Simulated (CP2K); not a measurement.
# GaClF (SMILES [F][Ga][Cl]) at GFN2-xTB

Aim: the energy change on altering one bond length of GaClF at GFN2-xTB, from 2 runs. 

The calculation is run with CP2K 2026.2.

6 further runs of the same task are left out: 4 that didn't finish, 2 set aside as unsound or not needed.

### Step 1. The molecule

GaClF has 3 atoms, charge 0, and is taken as a doublet. As SMILES, `[F][Ga][Cl]`. The shape is that of a PBE0-D4/def2-TZVP optimisation.

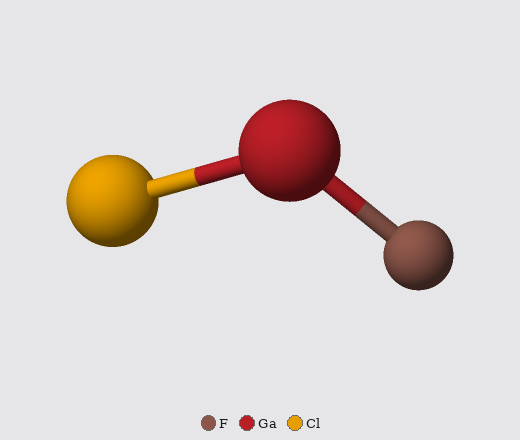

The structure, seen from a chosen angle (fluorine brown, gallium red, chlorine amber).

### Step 2. The energy at GFN2-xTB

The input, run.inp:

```
&GLOBAL
    PROJECT_NAME run
    RUN_TYPE ENERGY
    PRINT_LEVEL MEDIUM
&END GLOBAL
&FORCE_EVAL
    METHOD Quickstep
    &DFT
        CHARGE 0
        MULTIPLICITY 2
        UKS T
        &QS
            METHOD XTB
            EPS_DEFAULT 1.0E-10
            &XTB
                GFN_TYPE TBLITE
                &TBLITE
                    METHOD GFN2
                &END TBLITE
                CHECK_ATOMIC_CHARGES F
            &END XTB
        &END QS
        &POISSON
            PERIODIC NONE
            POISSON_SOLVER ANALYTIC
        &END POISSON
        &SCF
            SCF_GUESS ATOMIC
            EPS_SCF 1.0E-07
            MAX_SCF 150
            ADDED_MOS 4
            &DIAGONALIZATION
                ALGORITHM STANDARD
            &END DIAGONALIZATION
            &MIXING
                METHOD DIRECT_P_MIXING
                ALPHA 0.4
            &END MIXING
            &SMEAR ON
                METHOD FERMI_DIRAC
                ELECTRONIC_TEMPERATURE [K] 300
                FIXED_MAGNETIC_MOMENT 1.0
            &END SMEAR
        &END SCF
        &PRINT
            &MOMENTS
                PERIODIC F
                REFERENCE COM
                MAX_MOMENT 1
            &END MOMENTS
            &MO ON
                ENERGIES T
                OCCUPATION_NUMBERS T
                NDIGITS 6
                &EACH
                    QS_SCF 0
                &END EACH
                ADD_LAST NUMERIC
            &END MO
            &HIRSHFELD OFF
            &END HIRSHFELD
        &END PRINT
    &END DFT
    &SUBSYS
        &CELL
            ABC [angstrom] 12.8 11.7 11.4
            PERIODIC NONE
        &END CELL
        &COORD
            SCALED T
            F    0.39199219   0.54070513   0.43929386
            Ga   0.50820312   0.57093590   0.51534649
            Cl   0.60800781   0.42906410   0.56070614
        &END COORD
    &END SUBSYS
&END FORCE_EVAL
```

Started as:

```
OMP_NUM_THREADS=1 cp2k.psmp run.inp > run.out
```

Standard output, shortened:

```text
CP2K| version string:                                       CP2K version 2026.2
[...]
 GLOBAL| Method name                                                        CP2K
[...]
 GLOBAL| Run type                                                         ENERGY
[...]
                             - Atoms:                                          3
[...]
                             - Spherical basis functions:                     22
[...]
 Number of electrons:                                                          9
[...]
  *** SCF run converged in    16 steps ***
[...]
  Fermi energy:                                                -0.32368563144979
[...]
 TB_DIPOLE| Moment [Debye]          1.62069094       0.81244578       0.99411005
 TB_DIPOLE| Derivative [a.u.]       0.00000000       0.00000000       0.00000000
[...]
 ENERGY| Total FORCE_EVAL ( QS ) energy [hartree]            -10.589484700814591
[...]
```

Run time: 0.3 s. Hardware: 1 thread of Arm Neoverse V1, shared host; peak memory 0.14 GiB.

### Step 3. The distorted shape at the same level

The input, molecule.inp:

```
&GLOBAL
  PROJECT_NAME molecule
  RUN_TYPE ENERGY
  PRINT_LEVEL MEDIUM
&END GLOBAL

&FORCE_EVAL
  METHOD Quickstep
  &DFT
    CHARGE 0
    MULTIPLICITY 2
    UNRESTRICTED_KOHN_SHAM T
    &QS
      METHOD XTB
      EPS_DEFAULT 1.0E-10
      &XTB
        GFN_TYPE TBLITE
        &TBLITE
          METHOD GFN2
        &END TBLITE
        CHECK_ATOMIC_CHARGES F
      &END XTB
    &END QS
    &POISSON
      PERIODIC NONE
      POISSON_SOLVER ANALYTIC
    &END POISSON
    &SCF
      SCF_GUESS ATOMIC
      EPS_SCF 1.0E-07
      MAX_SCF 150
      ADDED_MOS 4
      &DIAGONALIZATION
        ALGORITHM STANDARD
      &END DIAGONALIZATION
      &MIXING
        METHOD DIRECT_P_MIXING
        ALPHA 0.4
      &END MIXING
      &SMEAR ON
        METHOD FERMI_DIRAC
        ELECTRONIC_TEMPERATURE [K] 300
        FIXED_MAGNETIC_MOMENT 1.0
      &END SMEAR
    &END SCF
    &PRINT
      &MOMENTS
        PERIODIC F
        REFERENCE COM
        MAX_MOMENT 1
      &END MOMENTS
      &MO ON
        ENERGIES T
        OCCUPATION_NUMBERS T
        NDIGITS 6
        &EACH
          QS_SCF 0
        &END EACH
        ADD_LAST NUMERIC
      &END MO
      &HIRSHFELD OFF
      &END HIRSHFELD
    &END PRINT
  &END DFT
  &SUBSYS
    &CELL
      ABC [angstrom] 13 11.7 11.5
      PERIODIC NONE
    &END CELL
    &COORD
      SCALED T
      F    0.38507327   0.53617111   0.43416813
      Ga   0.51665750   0.57093590   0.52086665
      Cl   0.61492673   0.42906410   0.56583187
    &END COORD
  &END SUBSYS
&END FORCE_EVAL
```

Started as:

```
OMP_NUM_THREADS=1 cp2k.psmp molecule.inp > molecule.out
```

Standard output, shortened:

```text
CP2K| version string:                                       CP2K version 2026.2
[...]
 GLOBAL| Method name                                                        CP2K
[...]
 GLOBAL| Run type                                                         ENERGY
[...]
                             - Atoms:                                          3
[...]
                             - Spherical basis functions:                     22
[...]
 Number of electrons:                                                          9
[...]
  *** SCF run converged in    17 steps ***
[...]
  Fermi energy:                                                -0.33241444930919
[...]
 TB_DIPOLE| Moment [Debye]          2.17892764       0.94373575       1.31931509
 TB_DIPOLE| Derivative [a.u.]       0.00000000       0.00000000       0.00000000
[...]
 ENERGY| Total FORCE_EVAL ( QS ) energy [hartree]            -10.585338582315181
[...]
```

It took 0.3 s on 1 thread of Arm Neoverse V1, shared host; peak memory 0.14 GiB.

### Step 4. Outcome

Level: GFN2-xTB.

```
                                                          quantity         value
                                         first shape: total energy  -10.58948 Eh
            first shape: dipole moment (from atomic charges alone)        2.07 D
                   first shape: HOMO energy (highest over α and β)     -11.11 eV
                    first shape: LUMO energy (lowest over α and β)     -10.77 eV
                                    first shape: dispersion energy  -3.39 kJ/mol
                                     distorted shape: total energy  -10.58534 Eh
        distorted shape: dipole moment (from atomic charges alone)        2.72 D
               distorted shape: HOMO energy (highest over α and β)     -11.33 eV
                distorted shape: LUMO energy (lowest over α and β)     -11.00 eV
                                distorted shape: dispersion energy  -3.36 kJ/mol
energy change with the F1–Ga2 bond stretched from 1.758 to 2.021 Å      0.113 eV
```

What this shows: With the F1–Ga2 bond stretched from 1.758 to 2.021 Å the energy rises by 0.11 eV (10.9 kJ/mol). The first shape isn't relaxed at this level, so the change isn't measured from a minimum. The dipole (first shape) comes from point charges on the atoms alone, without atomic dipoles, so it is partial. The dipole (distorted shape) comes from point charges on the atoms alone, without atomic dipoles, so it is partial.
